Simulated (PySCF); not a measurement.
# Geometry relaxation of C$_{3}$H$_{6}$CuN$_{3}$

C$_{3}$H$_{6}$CuN$_{3}$ (Cu(tzH)Me), SMILES [CH3][Cu]<-[n]1cc[nH]n1, computed with PBE0-D3(BJ)/def2-SVP geometry optimisation, gas phase (PySCF 2.14.0).

It belongs to a series of runs on one base structure; here: anion: Me.

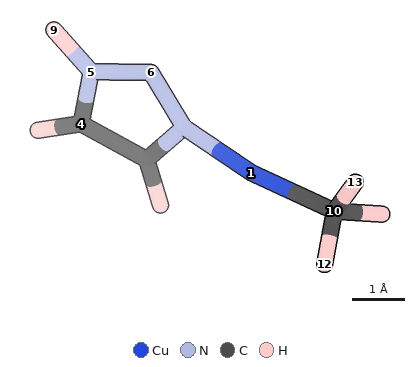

The starting structure (stick view, seen at a tilt; atoms are numbered from 1 in the order of the input). Sticks mark near contacts. Bond lengths as drawn: Cu–N 1.87 Å, C–C 1.44 Å, C–Cu 1.96 Å, C–H 1.02 to 1.12 Å, C–N 1.29 to 1.35 Å, H–N 1.09 Å and N–N 1.31 to 1.32 Å.

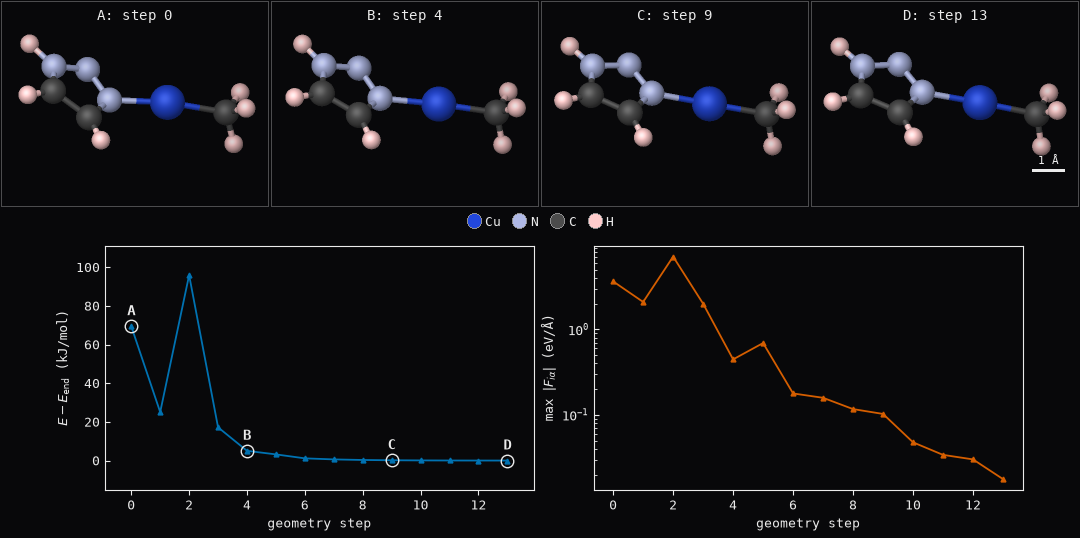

Frames of the relaxation (ball-and-stick view, seen at a tilt) above the curves, on which the letters mark them (steps are counted from 0).

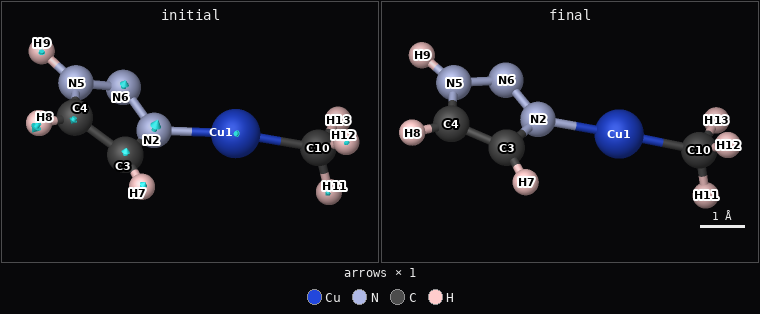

Before (left) and after (right) the relaxation, at one scale (ball-and-stick view, seen at a tilt). The teal arrows give the displacements, at true length. N2 moves most after the best rigid fit: 0.33 Å. Largest moves by element: N 0.33 Å, H 0.31 Å, C 0.20 Å, Cu 0.12 Å. Among the contacts that change: N5–H9 1.094 → 1.014 Å, C3–C4 1.442 → 1.374 Å, Cu1–N2 1.870 → 1.935 Å, C3–H7 1.025 → 1.086 Å. Among the angles that change: N2–Cu1–C10 169.4° → 178.0°, H11–C10–H13 99.9° → 107.0°, Cu1–C10–H13 116.9° → 111.5°. After 13 geometry steps the energy has fallen by 69.5 kJ/mol. Largest force component: 3.6 eV/Å at the start, 0.018 eV/Å at the end. (Atoms are counted from 1 in the order of the input.)

The input that produced these results follows, with the program's output.

**Input file**
```
{"job": {"xc": "PBE0", "basis": "def2-SVP", "d3": "d3bj", "grid": 1, "maxiter": 40, "shake": 0.03, "kind": "geom"}, "charge": 0, "multiplicity": 1}
Cu     0.060150     0.064310    -1.316150
N     -0.236660     0.251720     0.520650
C     -0.546800    -0.794350     1.323820
C      0.025680    -0.431590     2.596720
N      0.412270     0.791510     2.438290
N      0.317710     1.236530     1.206780
H     -0.922540    -1.690790     0.999670
H     -0.052330    -0.944030     3.523770
H      0.808680     1.431720     3.232260
C      0.044090     0.017390    -3.278540
H     -0.955620    -0.038110    -3.761980
H      0.610040    -0.853880    -3.652400
H      0.465960     0.907460    -3.810690
```

The first line tells a small driver script what to run in PySCF; the rest is the geometry in Å.

Launched with:
```bash
OMP_NUM_THREADS=1 python <driver script> task.json out
```

**Log**
```
step   0  E = -1921.64762527  max force = 0.070978
step   1  E = -1921.66453923  max force = 0.040778
step   2  E = -1921.63755386  max force = 0.138442
step   3  E = -1921.66753229  max force = 0.038895
step   4  E = -1921.67216394  max force = 0.008674
step   5  E = -1921.67286702  max force = 0.013478
step   6  E = -1921.67364613  max force = 0.003463
step   7  E = -1921.67385325  max force = 0.003080
step   8  E = -1921.67396640  max force = 0.002271
step   9  E = -1921.67402261  max force = 0.001994
step  10  E = -1921.67405160  max force = 0.000927
step  11  E = -1921.67406801  max force = 0.000661
step  12  E = -1921.67407725  max force = 0.000585
step  13  E = -1921.67408058  max force = 0.000344
optimisation converged
```

**Trajectory as extended XYZ (Å, eV, eV/Å), 8 of the 14 frames kept, from step=0 to step=13**
```
13
Properties=species:S:1:pos:R:3:forces:R:3 step=0 energy=-52290.69533
Cu    0.0602    0.0643   -1.3161   -0.6004   0.4746  -1.4665
N    -0.2367    0.2517    0.5206    0.1958   0.2879   0.8687
C    -0.5468   -0.7944    1.3238    3.2659   3.3564   2.8553
C     0.0257   -0.4316    2.5967   -3.0372  -2.9092  -2.0669
N     0.4123    0.7915    2.4383    2.1457   3.6499   2.1425
N     0.3177    1.2365    1.2068   -0.3985  -0.4079  -0.7387
H    -0.9225   -1.6908    0.9997   -1.1487  -2.3253  -0.9518
H    -0.0523   -0.9440    3.5238    0.1891  -0.3811   0.9566
H     0.8087    1.4317    3.2323   -0.9235  -1.4753  -2.2551
C     0.0441    0.0174   -3.2785    0.1347   0.2885  -0.1992
H    -0.9556   -0.0381   -3.7620   -0.0478  -0.2685   0.4375
H     0.6100   -0.8539   -3.6524    0.0302  -0.0451  -0.1032
H     0.4660    0.9075   -3.8107    0.1946  -0.2447   0.5208
13
Properties=species:S:1:pos:R:3:forces:R:3 step=2 energy=-52290.42127
Cu   -0.0242    0.1223   -1.4010   -0.1006   0.0832   0.4541
N    -0.1107    0.1598    0.5429    1.5305   1.4653  -1.3520
C    -0.4040   -0.8871    1.3401   -1.0904  -0.3072  -1.1620
C    -0.1262   -0.3667    2.5281    0.9159  -1.0255   7.1190
N     0.4875    0.8707    2.4920   -3.9175  -5.8693  -5.7454
N     0.4343    1.1457    1.2012    0.4175   1.4437  -1.7600
H    -0.8635   -1.8744    0.9900    0.7117   1.6719   0.6108
H    -0.2870   -0.8228    3.5254    0.1727   0.0813  -0.5332
H     0.8360    1.4718    3.1316    1.3643   2.4827   2.7865
C     0.0207    0.0464   -3.2803    0.0737  -0.4508  -0.1878
H    -1.0052   -0.0595   -3.6714   -0.0321   0.1044  -0.1374
H     0.5998   -0.8112   -3.6775   -0.0462   0.0685   0.0793
H     0.4732    0.9529   -3.6990    0.0005   0.2518  -0.1718
13
Properties=species:S:1:pos:R:3:forces:R:3 step=4 energy=-52291.36306
Cu   -0.0132    0.1240   -1.3897   -0.2842   0.1229  -0.1560
N    -0.1627    0.2168    0.5281    0.4460   0.0373  -0.1874
C    -0.4564   -0.8179    1.3596    0.1020  -0.0065  -0.0313
C    -0.0579   -0.4405    2.6187   -0.2978   0.1125   0.1613
N     0.4345    0.8078    2.4388    0.0356   0.0357   0.2379
N     0.3831    1.2009    1.1835   -0.2710  -0.4334  -0.0179
H    -0.8921   -1.7546    1.0021    0.0398   0.2556   0.0583
H    -0.1672   -0.9131    3.5926    0.1728   0.0151  -0.0467
H     0.8133    1.4456    3.1333   -0.0259  -0.0747  -0.0277
C     0.0354    0.0333   -3.2959    0.0579  -0.0765  -0.0987
H    -0.9799   -0.0605   -3.7242   -0.0114  -0.0221   0.0432
H     0.6155   -0.8304   -3.6711   -0.0027   0.0192   0.0131
H     0.4782    0.9365   -3.7536    0.0389   0.0150   0.0520
13
Properties=species:S:1:pos:R:3:forces:R:3 step=6 energy=-52291.40339
Cu   -0.0393    0.1416   -1.4172   -0.0409  -0.0308   0.0673
N    -0.0759    0.1832    0.5236    0.1440  -0.1738  -0.1140
C    -0.4143   -0.8305    1.3664   -0.1533   0.0139  -0.0919
C    -0.1030   -0.4289    2.6413    0.0788   0.1781  -0.1089
N     0.4142    0.8081    2.4547    0.0319   0.0002   0.0998
N     0.4341    1.1689    1.1886   -0.0466   0.0406   0.1064
H    -0.8658   -1.7474    1.0043   -0.0066  -0.0798  -0.0236
H    -0.1986   -0.8919    3.6183   -0.0121  -0.0349   0.0050
H     0.7778    1.4499    3.1472    0.0293   0.0720   0.0956
C     0.0200    0.0370   -3.3197   -0.0262  -0.0011   0.0030
H    -0.9974   -0.0533   -3.7420    0.0163   0.0207  -0.0400
H     0.5985   -0.8299   -3.6857    0.0071  -0.0083   0.0197
H     0.4803    0.9409   -3.7576   -0.0216   0.0032  -0.0186
13
Properties=species:S:1:pos:R:3:forces:R:3 step=7 energy=-52291.40903
Cu   -0.0356    0.1449   -1.4157    0.0070  -0.0135   0.0362
N    -0.0423    0.1868    0.5250    0.0380  -0.0212  -0.1584
C    -0.4049   -0.8282    1.3551    0.0126   0.1426   0.0388
C    -0.1070   -0.4265    2.6346   -0.0071   0.0424   0.0449
N     0.4110    0.8124    2.4678    0.0335  -0.0323   0.0672
N     0.4513    1.1755    1.2019   -0.0319  -0.0470   0.0200
H    -0.8549   -1.7442    0.9850    0.0295  -0.0345  -0.0135
H    -0.2150   -0.8991    3.6063   -0.0196  -0.0085   0.0028
H     0.7612    1.4529    3.1738   -0.0286  -0.0403  -0.0409
C     0.0114    0.0328   -3.3207   -0.0440   0.0146   0.0281
H    -1.0052   -0.0544   -3.7452    0.0095   0.0032  -0.0257
H     0.5878   -0.8381   -3.6807    0.0052  -0.0063   0.0095
H     0.4728    0.9331   -3.7649   -0.0041   0.0009  -0.0090
13
Properties=species:S:1:pos:R:3:forces:R:3 step=9 energy=-52291.41363
Cu   -0.0069    0.1445   -1.4145    0.0430  -0.0016  -0.0015
N     0.0337    0.1789    0.5214    0.0026   0.0536   0.0174
C    -0.3735   -0.8243    1.3431   -0.0200  -0.0587  -0.0171
C    -0.1323   -0.4187    2.6326   -0.0145  -0.0512   0.0542
N     0.4046    0.8120    2.4828   -0.0112  -0.0357  -0.1025
N     0.5035    1.1676    1.2168   -0.0141  -0.0050  -0.0104
H    -0.8012   -1.7473    0.9595    0.0174   0.0232   0.0086
H    -0.2875   -0.8924    3.5979   -0.0122   0.0220  -0.0043
H     0.7194    1.4557    3.1983    0.0313   0.0473   0.0483
C    -0.0098    0.0338   -3.3203   -0.0298   0.0147   0.0065
H    -1.0296   -0.0448   -3.7383   -0.0012  -0.0082   0.0063
H     0.5557   -0.8441   -3.6816    0.0003   0.0002  -0.0062
H     0.4547    0.9271   -3.7756    0.0084  -0.0007   0.0008
13
Properties=species:S:1:pos:R:3:forces:R:3 step=11 energy=-52291.41487
Cu    0.0252    0.1353   -1.4139    0.0026  -0.0036  -0.0102
N     0.0624    0.1636    0.5198    0.0264  -0.0227   0.0340
C    -0.3619   -0.8328    1.3427   -0.0057   0.0012   0.0038
C    -0.1439   -0.4165    2.6339   -0.0143  -0.0047  -0.0224
N     0.4019    0.8107    2.4812    0.0137   0.0230   0.0164
N     0.5257    1.1545    1.2150   -0.0209   0.0268  -0.0073
H    -0.7820   -1.7579    0.9583   -0.0089   0.0011   0.0003
H    -0.3281   -0.8736    3.6016    0.0054  -0.0032   0.0028
H     0.7059    1.4624    3.1970    0.0011  -0.0192  -0.0126
C    -0.0157    0.0399   -3.3191    0.0112  -0.0048  -0.0138
H    -1.0433   -0.0341   -3.7184   -0.0047   0.0027   0.0099
H     0.5395   -0.8375   -3.6980   -0.0021   0.0030  -0.0025
H     0.4448    0.9336   -3.7781   -0.0038   0.0003   0.0017
13
Properties=species:S:1:pos:R:3:forces:R:3 step=13 energy=-52291.41521
Cu    0.0399    0.1299   -1.4145   -0.0032  -0.0032  -0.0039
N     0.0755    0.1573    0.5203   -0.0053  -0.0060  -0.0011
C    -0.3583   -0.8353    1.3430    0.0057   0.0074  -0.0048
C    -0.1491   -0.4150    2.6339    0.0009   0.0177   0.0021
N     0.3999    0.8114    2.4815   -0.0030  -0.0083   0.0087
N     0.5329    1.1512    1.2151    0.0046  -0.0010   0.0018
H    -0.7794   -1.7597    0.9583   -0.0027  -0.0021  -0.0005
H    -0.3397   -0.8682    3.6023    0.0017  -0.0040  -0.0010
H     0.7032    1.4624    3.1976   -0.0007  -0.0013  -0.0006
C    -0.0164    0.0413   -3.3200    0.0090  -0.0046  -0.0024
H    -1.0495   -0.0309   -3.7053   -0.0023   0.0022   0.0022
H     0.5340   -0.8341   -3.7101   -0.0015   0.0016  -0.0006
H     0.4377    0.9377   -3.7799   -0.0032   0.0016   0.0001
```

**Key numbers**

```csv
quantity,value
outcome,converged
total energy,−1921.674081 hartree
dipole moment,9.91 D
point group,C1
hardware,"1 CPU thread, shared host"
wall time,2.3 min
peak memory,0.59 GiB
```

Hardware: one thread of Intel Xeon Platinum 8488C. The machine was shared with other jobs.
